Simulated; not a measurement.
## ZrPbO3 (model cell, started as cubic perovskite with Zr in the octahedra), mode at q = (0, -0.5, -0.5) of 176.8i cm⁻¹, pattern of space group no. 127: energy from the parent against largest atomic shift, fitted and tested on a withheld row

System: ZrPbO3 (model cell, started as cubic perovskite with Zr in the octahedra), mode at q = (0, -0.5, -0.5) of 176.8i cm⁻¹, pattern of space group no. 127, 2 Pb, 2 Zr and 6 O in the cell. Cell as run: a = 4.141, b = 5.856, c = 5.856 Å, angles 90.0, 90.0, 90.0°, 10 atoms. From the study “What ZrPbO3 (model cell, started as cubic perovskite with Zr in the octahedra) distorts into”.

Method: DFT PBEsol, scalar-relativistic, plane waves, PAW; PAW set soft_1. Settings shared by all rows: cutoff 420 eV. Each path keeps the symmetry of its pattern, so a lower phase may lie along a pattern not tried. The q mesh stands for a supercell only 8.3 Å across, so branches between the solved wavevectors are rough. Spin-orbit coupling is left out, which can matter for the heavy elements here. The starting cell was built on a prototype and not taken from a measurement, so the phase need not exist.

The table, with one value held back:

```tsv
largest atomic shift (Å)	energy from the parent (meV/atom)
0	0.00
0.04	?
0.08	-2.30
0.14	-6.67
0.22	-14.64
0.32	-24.44
0.45	-27.52
0.6	0.07
```

What energy from the parent should the row at largest atomic shift = 0.04 Å hold? Fit a suitable law to the other rows.

**Law.** Measured from the parent, where it is zero, the energy is expanded in even powers of the amplitude, as for a mode whose two signs are alike. In symbols, E = c2 u² + c4 u⁴ + c6 u⁶, with energy from the parent in meV/atom.

**Fit.** Least squares on 6 rows gives c2 = -359.975, c4 = 1244.77 and c6 = -678.679.

```tsv
largest atomic shift (Å)	computed	fit	computed − fit
0.08	-2.30	-2.253	-0.047
0.14	-6.67	-6.582	-0.088
0.22	-14.64	-14.584	-0.056
0.32	-24.44	-24.538	0.098
0.45	-27.52	-27.487	-0.033
0.6	0.07	0.067	0.003
```

The quadratic term is negative, so the parent is unstable along this mode; the fit's minimum lies at u = 0.409 Å, 28.6 meV/atom down.

**Prediction.** At largest atomic shift = 0.04 Å the law predicts -0.573 meV/atom. The computed value is -0.58 meV/atom, within one unit of its last digit of the prediction. The row lies between zero, where the law vanishes, and the first fitted row, so this is an interpolation. The miss is of the size of the rounding of the printed values.

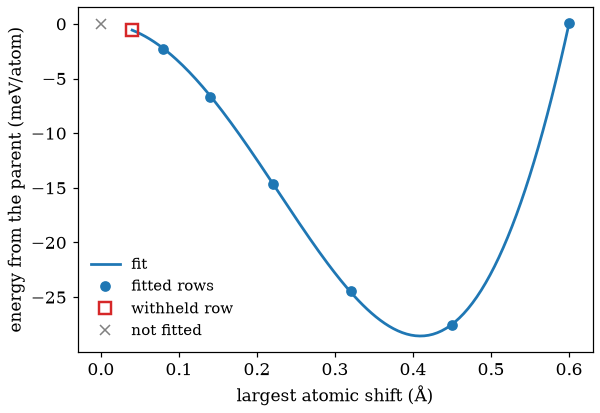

The rows, the fitted law and the withheld row.

Measured cost of this study's runs, whether or not they are used above (PBEsol, ZrPbO3, cutoff 420 eV), all on 8 threads of Arm Neoverse V2, shared host:

| run | atoms | k-mesh | q-mesh | runs | wall time |
| --- | --- | --- | --- | --- | --- |
| SCF | 5 | 4×4×4 | – | 1 | 0.46 s |
| cell relaxation | 5 | 8×8×8 | – | 2 | 1.6 to 2.9 s each |
| DFPT phonons | 5 | 8×8×8 | – | 1 | 34 s |
| cell relaxation | 5 | 12×12×12 | – | 1 | 2.9 s |
| DFPT phonons | 5 | 12×12×12 | – | 1 | 92 s |
| DFPT phonons | 5 | 12×12×12 | 2×2×2 | 1 | 2.7 min |
| SCF | 10 | 8×8×8 | – | 24 | 1.6 to 5 s each |
| cell relaxation | 10 | 8×8×8 | – | 5 | 7.5 to 52 s each |
| DFPT phonons | 10 | 8×8×8 | – | 2 | 6.4 to 9.4 min each |
| cell relaxation | 10 | 6×6×6 | – | 1 | 4 s |
| DFPT phonons | 10 | 6×6×6 | – | 1 | 2.4 min |
| SCF | 10 | 8×6×6 | – | 8 | 2.6 to 3.8 s each |

[Logs are printed without paths, hosts, clocks, repeated set-up lines and the standing remarks that a program may print on its own settings, such as how far it seeks lower states.]

[Hosts, paths, dates, database ids (printed as entryN), source tags and the programs' standing remarks are cut or masked in the printed files.]
